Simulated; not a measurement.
# I on Ag(100): change of the work function

Aim: the work function of Ag(100) at several coverages of I (hollow site), and the dipole that each adsorbate carries.

Program: an electronic-structure code. Level of theory: plane-wave DFT, PBE, built-in PAW. Results are calculated unless marked as measured.

### Step 1. The starting structure

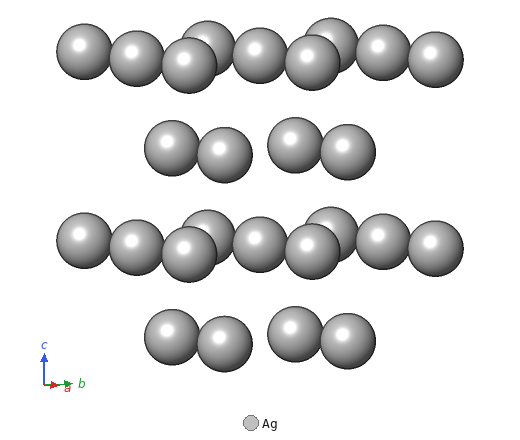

The starting structure, seen from the side, with the c axis up (silver light grey). 2×2×1 cells are drawn. Some periodic images of atoms are drawn too.

The cell holds 4 atoms: 4 Ag. Cell: a = 2.892 Å, b = 2.892 Å, c = 24.135 Å, α = 90.0°, β = 90.0°, γ = 90.0°. Vacuum lies along c.

### Step 2. The clean slab

The bare slab comes first, as the zero from which every change is counted. The two lowest layers are held at bulk places and the upper ones relax. The dipole correction removes the false field that a one-sided slab makes across the periodic vacuum, so each face gets a flat vacuum level of its own.

Contents of input.yaml:

```yaml
crystal:
  lattice:
    - [2.8920667351, 0.0, 0.0]
    - [0.0, 2.8920667351, 0.0]
    - [0.0, 0.0, 24.135]
  atoms:
    - { symbol: Ag, position: [0.5, 0.5, 0.3729024239] }
    - { symbol: Ag, position: [0.0, 0.0, 0.4576341413] }
    - { symbol: Ag, position: [0.5, 0.5, 0.5423658587] }
    - { symbol: Ag, position: [0.0, 0.0, 0.6270975761] }
kpoints:
  mp_grid: { grid: [12, 12, 1] }
hamiltonian:
  xc: pbe
scf:
  occupations: { method: fermi_dirac, width: 0.1 }
  convergence: { dr2_threshold: 1.0e-08 }
efield:
  axis: 3
  dipole_correction: true
  ramp_position: 0.97
  ramp_width: 0.06
relax:
  f_tol: 0.02
  max_steps: 60
  constraints: [{ sites: [0, 1] }]
output:
  write_potential: true
  write_density: true
  volumetric_format: npy
```

Launch:

```bash
$ dft run input.yaml --threads 4 --pin off --max-ram 6144MiB --backend cpu --events-out ev --progress --plain --runs-dir out
```

Numbers of over 12 decimals in the logs are rounded to 6 here.

Output:

```text
Engine: dft, aarch64-unknown-linux-gnu
Pseudopotentials: kind: paw
Pseudopotential: Ag, paw, valence charge 19, recommended cutoff 420 eV (normal), Ag.paw
Functional definition: PBE
  parameter kappa = 0.804
  parameter beta = 0.066725
  exchange = pbe_x(kappa = kappa, mu = beta*pi^2/3)
  correlation = pbe_c(beta = beta)
Crystal: 4 atoms, lattice volume = 201.866 Å³
Basis set: ecut = 420 eV, 3917 PW (Γ), exchange–correlation on 40×40×324 points (8 copies of the dense FFT grid, shifted against one another)
Bands: 46, of which v1, the nominal top of the filled ones, is band 38 counted from 1 (37 counted from 0)
Symmetry: 8 space group operations
k-points: 28 of 144
Non-local potential: Ag, projectors of the file, l = 0: 3, l = 1: 2, l = 2: 2, l = 3: 1
PAW form: soft (Blöchl's): semilocal exchange-correlation on the pseudo side does not see the compensation charge
PAW one-centre angular grid: Ag, 590 points (default); XC on 64 Gauss nodes
Initial density: superposition of atomic densities (neutral atoms: chi_scale 0, normalization atom), corrected by the library's trained network
Initial wavefunctions: pseudopotential atomic-orbital guess
Functional: x = pbe(κ = 0.804, μ = 0.219515), c = pbe(β = 0.066725)
SCF iter   1: F=—  HF=-30361.340084 eV  |F-HF|=—  |Δ(HF+E_count)|=         —  Δρ=9.03e-4  dr2=2.92e-3  ethr=1.77e-3  p=0.000 e·Å  D=3.51e-13 V/Å  ΔV_dip=-0.00 eV  dr2_dipole=4.42e-9  V_vac-E_F(+/−)=4.19/4.19 eV  ⟨swp⟩=7.9  Hψ=5507  notcnv=0  defer=6
efield: sawtooth ramp at fractional position 0.9700 (set: `efield.ramp_position`, or a place that a band, a saddle search or an elastic batch's reference lends), width 0.0600; the density the first Hamiltonian is built on has a dipole p = 0.000 e·Å; the dipole correction subtracts the counter field D = 3.51e-13 V/Å, which shifts the + side's vacuum level by -0.00 eV against the − side's; the planar-averaged density in the ramp window peaks in size at 4.8e-6 e/Å³
preconditioner: auto → LDOS  [metal: Δε(μ)=0.119 eV  Ē_g=9.007 eV  σ=0.100 eV  W_gap=0.28  n_scr=44 (ndim 8)  ℏωp=17.3 eV  f_vac=0.610  D(μ)=1.07/eV (n_scr^D=6)  β→1.0]
SCF iter   2: F=—  HF=-30361.345094 eV  |F-HF|=—  |Δ(HF+E_count)|=   5.01e-3  Δρ=8.96e-4  dr2=1.74e-3  ethr=3.84e-6  p=-0.000 e·Å  D=-7.64e-6 V/Å  ΔV_dip=0.00 eV  dr2_dipole=1.71e-9  V_vac-E_F(+/−)=4.23/4.23 eV  ⟨swp⟩=3.0  Hψ=3082  notcnv=0  defer=35
SCF iter   3: F=—  HF=-30361.344736 eV  |F-HF|=—  |Δ(HF+E_count)|=   3.58e-4  Δρ=3.66e-4  dr2=2.21e-4  ethr=2.29e-6  p=-0.000 e·Å  D=-3.20e-6 V/Å  ΔV_dip=0.00 eV  dr2_dipole=1.41e-9  V_vac-E_F(+/−)=4.23/4.23 eV  ⟨swp⟩=2.1  Hψ=2096  notcnv=0  defer=35
SCF iter   4: F=—  HF=-30361.344705 eV  |F-HF|=—  |Δ(HF+E_count)|=   3.13e-5  Δρ=5.37e-5  dr2=7.54e-6  ethr=2.91e-7  p=-0.000 e·Å  D=-1.94e-6 V/Å  ΔV_dip=0.00 eV  dr2_dipole=2.65e-10  V_vac-E_F(+/−)=4.23/4.23 eV  ⟨swp⟩=2.1  Hψ=1960  notcnv=0  defer=35
SCF iter   5: F=—  HF=-30361.344706 eV  |F-HF|=—  |Δ(HF+E_count)|=   1.32e-6  Δρ=2.23e-5  dr2=1.20e-6  ethr=9.91e-9  p=-0.000 e·Å  D=-8.42e-7 V/Å  ΔV_dip=0.00 eV  dr2_dipole=2.95e-11  V_vac-E_F(+/−)=4.23/4.23 eV  ⟨swp⟩=2.3  Hψ=2132  notcnv=0  defer=35
SCF iter   6: F=—  HF=-30361.344706 eV  |F-HF|=—  |Δ(HF+E_count)|=   1.67e-7  Δρ=7.88e-6  dr2=1.50e-7  ethr=1.58e-9  p=-0.000 e·Å  D=-3.01e-7 V/Å  ΔV_dip=0.00 eV  dr2_dipole=9.75e-13  V_vac-E_F(+/−)=4.23/4.23 eV  ⟨swp⟩=2.0  Hψ=1850  notcnv=0  defer=35
SCF iter   7: F=-30361.344706 eV  HF=-30361.344706 eV  |F-HF|=1.88e-8  |Δ(HF+E_count)|=   2.77e-8  Δρ=2.32e-6  dr2=9.52e-9  ethr=1.32e-11  p=-0.000 e·Å  D=-1.49e-7 V/Å  ΔV_dip=0.00 eV  dr2_dipole=7.94e-14  V_vac-E_F(+/−)=4.23/4.23 eV  ⟨swp⟩=7.3  Hψ=8702  notcnv=0
SCF 1 converged in 7 iterations: F = -30361.344706 eV  dr2 = 9.52e-9
  greatest PAW one-centre occupation: 1.000 electrons in one spin orbital (limit 2), on the Ag atom at site 1 (counted from 0), in its partial waves of l = 0
relax step   1: F+E_penalty+E_count = -30361.34470629 eV  Δ(F+E_penalty+E_count) = +0.000e0 eV  max|allowed force component| = 1.102e-1 eV/Å  Δτ_max = 0.0000 Å  (7 SCF iters, accepted)
Initial density: handed on by an earlier stage of this run
Initial wavefunctions: those handed on with the density
iter 1 solved again at ethr=3.44e-5 eV; its pass at ethr=3.10e-3 eV (dr2=2.61e-2 eV) is discarded
SCF iter   1: F=—  HF=-30361.358107 eV  |F-HF|=—  |Δ(HF+E_count)|=         —  Δρ=3.49e-3  dr2=2.40e-2  ethr=3.44e-5  p=0.000 e·Å  D=1.08e-7 V/Å  ΔV_dip=-0.00 eV  dr2_dipole=3.97e-5  V_vac-E_F(+/−)=4.24/4.24 eV  ⟨swp⟩=2.0  Hψ=5169  notcnv=0  defer=46
efield: sawtooth ramp at fractional position 0.9700 (set: `efield.ramp_position`, or a place that a band, a saddle search or an elastic batch's reference lends), width 0.0600; the density the first Hamiltonian is built on has a dipole p = 0.000 e·Å; the dipole correction subtracts the counter field D = 1.08e-7 V/Å, which shifts the + side's vacuum level by -0.00 eV against the − side's; the planar-averaged density in the ramp window peaks in size at 6.4e-7 e/Å³
preconditioner: auto → LDOS  [metal: Δε(μ)=0.119 eV  Ē_g=8.924 eV  σ=0.100 eV  W_gap=0.29  n_scr=44 (ndim 8)  ℏωp=17.3 eV  f_vac=0.604  D(μ)=1.17/eV (n_scr^D=6)  β→1.0]
SCF iter   2: F=—  HF=-30361.356351 eV  |F-HF|=—  |Δ(HF+E_count)|=   1.76e-3  Δρ=2.86e-3  dr2=3.09e-2  ethr=3.16e-5  p=0.002 e·Å  D=1.76e-3 V/Å  ΔV_dip=-0.04 eV  dr2_dipole=4.06e-3  V_vac-E_F(+/−)=4.19/4.23 eV  ⟨swp⟩=2.0  Hψ=2336  notcnv=0  defer=46
SCF iter   3: F=—  HF=-30361.350077 eV  |F-HF|=—  |Δ(HF+E_count)|=   6.27e-3  Δρ=5.21e-4  dr2=9.87e-4  ethr=3.16e-5  p=-0.000 e·Å  D=-2.51e-4 V/Å  ΔV_dip=0.01 eV  dr2_dipole=1.99e-4  V_vac-E_F(+/−)=4.24/4.24 eV  ⟨swp⟩=2.0  Hψ=1949  notcnv=0  defer=46
SCF iter   4: F=—  HF=-30361.350180 eV  |F-HF|=—  |Δ(HF+E_count)|=   1.03e-4  Δρ=6.32e-4  dr2=7.38e-4  ethr=1.30e-6  p=-0.000 e·Å  D=-2.97e-4 V/Å  ΔV_dip=0.01 eV  dr2_dipole=1.09e-7  V_vac-E_F(+/−)=4.24/4.24 eV  ⟨swp⟩=2.0  Hψ=2295  notcnv=0  defer=46
SCF iter   5: F=—  HF=-30361.349984 eV  |F-HF|=—  |Δ(HF+E_count)|=   1.96e-4  Δρ=3.60e-5  dr2=2.36e-6  ethr=9.71e-7  p=-0.001 e·Å  D=-5.46e-4 V/Å  ΔV_dip=0.01 eV  dr2_dipole=3.00e-7  V_vac-E_F(+/−)=4.25/4.24 eV  ⟨swp⟩=2.0  Hψ=2232  notcnv=0  defer=46
SCF iter   6: F=—  HF=-30361.350015 eV  |F-HF|=—  |Δ(HF+E_count)|=   3.12e-5  Δρ=1.31e-5  dr2=3.16e-7  ethr=3.10e-9  p=-0.001 e·Å  D=-5.70e-4 V/Å  ΔV_dip=0.01 eV  dr2_dipole=1.51e-8  V_vac-E_F(+/−)=4.25/4.24 eV  ⟨swp⟩=3.0  Hψ=2327  notcnv=0  defer=49
SCF iter   7: F=—  HF=-30361.350015 eV  |F-HF|=—  |Δ(HF+E_count)|=   3.22e-7  Δρ=3.74e-6  dr2=3.71e-8  ethr=4.16e-10  p=-0.001 e·Å  D=-5.79e-4 V/Å  ΔV_dip=0.01 eV  dr2_dipole=1.29e-9  V_vac-E_F(+/−)=4.25/4.24 eV  ⟨swp⟩=2.0  Hψ=1866  notcnv=0  defer=51
SCF iter   8: F=-30361.350015 eV  HF=-30361.350015 eV  |F-HF|=1.01e-8  |Δ(HF+E_count)|=   2.02e-8  Δρ=1.51e-6  dr2=4.03e-9  ethr=1.32e-11  p=-0.001 e·Å  D=-5.85e-4 V/Å  ΔV_dip=0.01 eV  dr2_dipole=9.85e-11  V_vac-E_F(+/−)=4.25/4.24 eV  ⟨swp⟩=8.9  Hψ=8001  notcnv=0
SCF 2 converged in 8 iterations: F = -30361.350015 eV  dr2 = 4.03e-9
relax step   2: F+E_penalty+E_count = -30361.35001537 eV  Δ(F+E_penalty+E_count) = -5.309e-3 eV  max|allowed force component| = 8.596e-2 eV/Å  Δτ_max = 0.1538 Å  (8 SCF iters, accepted)
SCF iter   1: F=—  HF=-30361.354406 eV  |F-HF|=—  |Δ(HF+E_count)|=         —  Δρ=1.45e-3  dr2=4.45e-3  ethr=5.34e-5  p=-0.001 e·Å  D=-5.85e-4 V/Å  ΔV_dip=0.01 eV  dr2_dipole=5.19e-5  V_vac-E_F(+/−)=4.25/4.23 eV  ⟨swp⟩=4.6  Hψ=3474  notcnv=0  defer=50
efield: sawtooth ramp at fractional position 0.9700 (set: `efield.ramp_position`, or a place that a band, a saddle search or an elastic batch's reference lends), width 0.0600; the density the first Hamiltonian is built on has a dipole p = -0.001 e·Å; the dipole correction subtracts the counter field D = -5.85e-4 V/Å, which shifts the + side's vacuum level by +0.01 eV against the − side's; the planar-averaged density in the ramp window peaks in size at 4.0e-7 e/Å³
preconditioner: auto → LDOS  [metal: Δε(μ)=0.130 eV  Ē_g=8.950 eV  σ=0.100 eV  W_gap=0.31  n_scr=44 (ndim 8)  ℏωp=17.3 eV  f_vac=0.606  D(μ)=1.11/eV (n_scr^D=6)  β→1.0]
SCF iter   2: F=—  HF=-30361.354271 eV  |F-HF|=—  |Δ(HF+E_count)|=   1.36e-4  Δρ=1.33e-3  dr2=5.72e-3  ethr=5.85e-6  p=-0.002 e·Å  D=-1.43e-3 V/Å  ΔV_dip=0.03 eV  dr2_dipole=3.82e-4  V_vac-E_F(+/−)=4.27/4.24 eV  ⟨swp⟩=2.3  Hψ=2617  notcnv=0  defer=50
SCF iter   3: F=—  HF=-30361.353009 eV  |F-HF|=—  |Δ(HF+E_count)|=   1.26e-3  Δρ=2.74e-4  dr2=1.68e-4  ethr=5.85e-6  p=-0.001 e·Å  D=-4.82e-4 V/Å  ΔV_dip=0.01 eV  dr2_dipole=1.17e-5  V_vac-E_F(+/−)=4.25/4.23 eV  ⟨swp⟩=2.0  Hψ=2030  notcnv=0  defer=50
SCF iter   4: F=—  HF=-30361.353011 eV  |F-HF|=—  |Δ(HF+E_count)|=   2.09e-6  Δρ=2.42e-4  dr2=1.03e-4  ethr=2.21e-7  p=-0.001 e·Å  D=-5.04e-4 V/Å  ΔV_dip=0.01 eV  dr2_dipole=3.87e-8  V_vac-E_F(+/−)=4.25/4.23 eV  ⟨swp⟩=2.6  Hψ=2285  notcnv=0  defer=50
SCF iter   5: F=—  HF=-30361.352993 eV  |F-HF|=—  |Δ(HF+E_count)|=   1.79e-5  Δρ=8.74e-5  dr2=1.41e-5  ethr=1.35e-7  p=-0.001 e·Å  D=-4.56e-4 V/Å  ΔV_dip=0.01 eV  dr2_dipole=8.83e-9  V_vac-E_F(+/−)=4.24/4.23 eV  ⟨swp⟩=2.0  Hψ=1676  notcnv=0  defer=50
SCF iter   6: F=—  HF=-30361.352988 eV  |F-HF|=—  |Δ(HF+E_count)|=   5.59e-6  Δρ=2.29e-5  dr2=1.01e-6  ethr=1.86e-8  p=-0.000 e·Å  D=-4.19e-4 V/Å  ΔV_dip=0.01 eV  dr2_dipole=2.20e-8  V_vac-E_F(+/−)=4.24/4.23 eV  ⟨swp⟩=2.0  Hψ=2122  notcnv=0  defer=50
SCF iter   7: F=—  HF=-30361.352989 eV  |F-HF|=—  |Δ(HF+E_count)|=   1.48e-6  Δρ=4.61e-6  dr2=5.42e-8  ethr=1.33e-9  p=-0.000 e·Å  D=-4.08e-4 V/Å  ΔV_dip=0.01 eV  dr2_dipole=6.93e-9  V_vac-E_F(+/−)=4.24/4.23 eV  ⟨swp⟩=2.0  Hψ=2043  notcnv=0  defer=50
SCF iter   8: F=-30361.352989 eV  HF=-30361.352989 eV  |F-HF|=2.58e-10  |Δ(HF+E_count)|=   3.67e-9  Δρ=1.27e-6  dr2=3.97e-9  ethr=1.32e-11  p=-0.000 e·Å  D=-4.02e-4 V/Å  ΔV_dip=0.01 eV  dr2_dipole=2.66e-10  V_vac-E_F(+/−)=4.24/4.23 eV  ⟨swp⟩=9.1  Hψ=8162  notcnv=0
SCF 3 converged in 8 iterations: F = -30361.352989 eV  dr2 = 3.97e-9
relax step   3: F+E_penalty+E_count = -30361.35298904 eV  Δ(F+E_penalty+E_count) = -2.974e-3 eV  max|allowed force component| = 6.064e-3 eV/Å  Δτ_max = 0.0609 Å  (8 SCF iters, accepted)
NSCF: frozen V_eff on 28 k-points
the band table was solved once a step of the walk had ended and its energy, with any forces and stress, was formed, with the checks that follow a solve (6824 applications of the Hamiltonian). They found nothing against the state; the energy, forces and stress were not computed again (output.eigenvalues in the input reference)
WARN: The output density's exchange-correlation potential varies sharply where the density is thin. Do not read a vacuum level from v_tot or v_xc, or from such a field of the output density. On a cell that repeats whose density bears no net charge and no dipole along the vacuum's axis use v_es (v_loc + v_h of the components); under efield.dipole_correction with no amplitude use v_es + v_field, which holds any externa [...]
SCF converged after 8 iterations
Free energy (F): -30361.352989 eV
Harris-Foulkes:  -30361.352989 eV  (|F-HF|=2.58e-10)
Internal energy: -30361.314367 eV  (E = F + TS)
E sigma→0 (E₀):  -30361.333678 eV
Entropy (-TS):   -0.038622 eV (-9.655 meV/atom)
Fermi energy:    3.092469 eV
Dipole field:    D = -0.000380 V/Å  (p = -0.000424 e·Å, saw-weighted, corrected)
Work function:   Φ+ = 4.2431 eV   Φ− = 4.2339 eV
Levels:          The Fermi level and band energies are counted from a zero that moves with the ramp; work functions are not
--- Per-component energies (eV) ---
  E_band       = -2008.033156
  E_kinetic    = 2108.706538
  E_local      = -119496.474516  (includes V_loc(G=0)·N_el)
  E_nonlocal   = 321.284070
  E_hartree    = 58822.081442
  E_xc         = -737.592717
  E_vxc        = -936.881143  (∫ρ·V_xc dr)
  E_paw        = -15609.609590  (= ΣΔE_a)
  E_vpaw       = -1648.829283  (= ΣTr[D̂ρ^β])
  E_aug_tail   = 0.001303  (compensation charges beyond the density's cutoff)
  E_efield     = 0.000000  (sawtooth field / dipole correction)
  E_vefield    = 0.001127  (∫n·V_field dr)
  E_ewald      = 44230.289103
  E_smearing   = -0.038622  (= −TS)
  E_closure    = -0.000000  (closes the sum)
  Σ components = -30361.352989   (vs F -30361.352989, Δ=0.00e0)
--- Forces (eV/Å), atoms counted from 1 ---
  atom   1  Ag    -0.00000000     0.00000000    -0.09067591
  atom   2  Ag     0.00000000     0.00000000     0.08068789
  atom   3  Ag     0.00000000     0.00000000     0.00606442
  atom   4  Ag    -0.00000000     0.00000000     0.00391740
  max |Σ_I F_I| component: 6.20e-6 eV/Å
--- Band table (eV; the first three rows and the last of 28) ---
  k-point 0: bands = [... 34 lower, 0.0459, 0.1262, 0.1943, 0.1943, 0.4083, 2.8425, 4.3409, 7.1872, ... 4 higher]
  k-point 1: bands = [... 34 lower, -0.0926, -0.0274, 0.0815, 0.2166, 0.7221, 3.0451, 4.6143, 7.3181, ... 4 higher]
  k-point 2: bands = [... 34 lower, -0.1400, -0.1245, 0.0515, 0.2137, 1.2303, 3.5782, 5.3249, 7.6855, ... 4 higher]
  k-point 27: bands = [... 34 lower, 0.5700, 0.5876, 5.5749, 5.5749, 7.4400, 7.4400, 9.8432, 9.8432, ... 4 higher]
--- Relaxed structure (3 steps of the walk, 3 accepted, 0 SCFs on fresh bases) ---
  F+E_penalty+E_count = -30361.35298904 eV   max|allowed force component| = 6.064e-3 eV/Å
  atoms:
    - { symbol: Ag, position: [0.5, 0.5, 0.3729024239] }
    - { symbol: Ag, position: [0.0, 0.0, 0.4576341413] }
    - { symbol: Ag, position: [0.5, 0.5, 0.544976] }
    - { symbol: Ag, position: [0, 0.0, 0.630949] }
```

The job ended after 18 s (4 threads of Arm Neoverse V1, shared host; peak memory 0.57 GiB; 67 s of CPU time).

The steps of the relaxation:

| step | energy less that of the first step (eV) | largest force component (eV/Å) |
| --- | --- | --- |
| 1 | 0.0000 | 0.1102 |
| 2 | -0.0053 | 0.0860 |
| 3 | -0.0083 | 0.0061 |

Forces are held to the 8 operations that the run works with; a distortion that breaks them can't arise in this run.

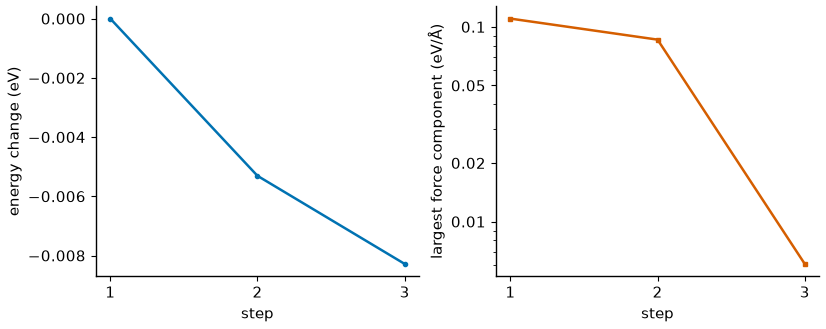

Energy and largest force along the relaxation.

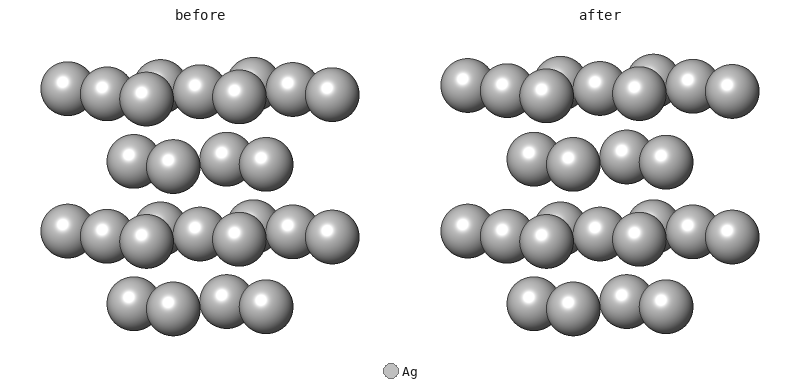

The structure before and after the relaxation, drawn at the same scale.

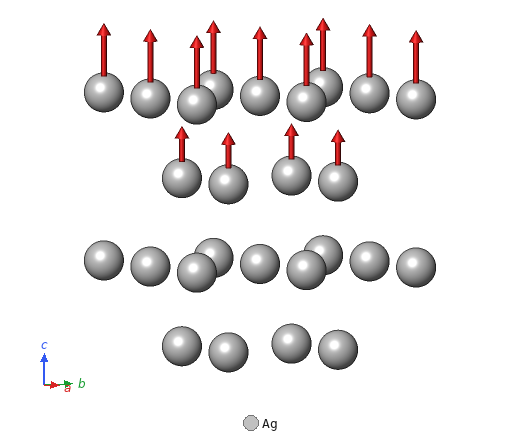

Displacements in the relaxation, exaggerated; the longest in the cell stands for 0.09 Å. 2×2×1 cells are drawn. Some periodic images of atoms are drawn too.

The atoms that moved most (Å):

| atom | dx | dy | dz | length |
| --- | --- | --- | --- | --- |
| Ag4 | 0.000 | 0.000 | 0.093 | 0.093 |
| Ag3 | 0.000 | 0.000 | 0.063 | 0.063 |

Numbers from this step:

| Quantity | Value |
| --- | --- |
| energy at zero smearing | -30361.3337 eV |
| work function, upper face | 4.243 eV |
| dipole along the normal | -4.24e-4 e·Å |

Running mean over 2.045 Å of the planar mean; the ramp of the sawtooth is left out. Electron's electrostatic potential energy less the Fermi level against z:

| z (Å) | electron's electrostatic potential energy less the Fermi level (eV) |
| --- | --- |
| 3 | 4.23 |
| 4 | 4.23 |
| 5 | 4.23 |
| 6 | 4.18 |
| 7 | 3.63 |
| 8 | -1.25 |
| 9 | -5.66 |
| 10 | -5.98 |
| 11 | -5.98 |
| 12 | -5.59 |
| 13 | -5.89 |
| 14 | -5.79 |
| 15 | -5.75 |
| 16 | -2.77 |
| 17 | 3.10 |
| 18 | 4.16 |
| 19 | 4.24 |
| 20 | 4.24 |
| 21 | 4.24 |

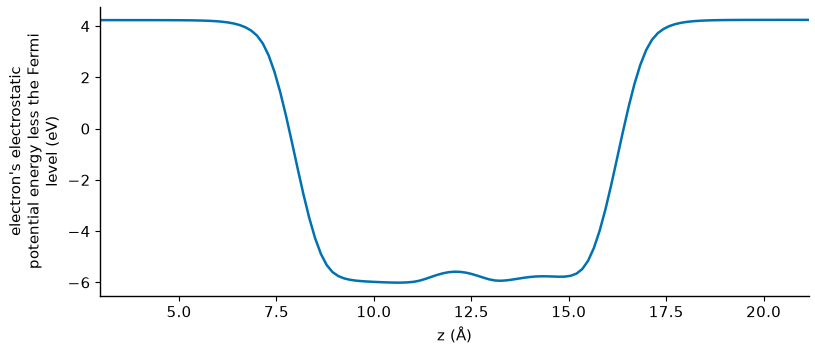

Electron's electrostatic potential energy less the Fermi level against z.

The relaxation took 3 steps and lowered the energy by 0.0083 eV; the largest force on the free atoms ends at 0.0061 eV/Å.

The work function of the upper face is 4.24 eV.

(Part 1 of 3 ends here.)

[Logs are printed without paths, hosts, clocks, repeated set-up lines and the standing remarks that a program may print on its own settings, such as how far it seeks lower states.]

[Hosts, paths, dates, database ids (printed as entryN), source tags and the programs' standing remarks are cut or masked in the printed files.]

[Maps of the electrostatic potential energy from the program leave out the sawtooth potential of an applied field or a dipole correction, so their vacuum need not be flat; planar profiles and work functions include it.]
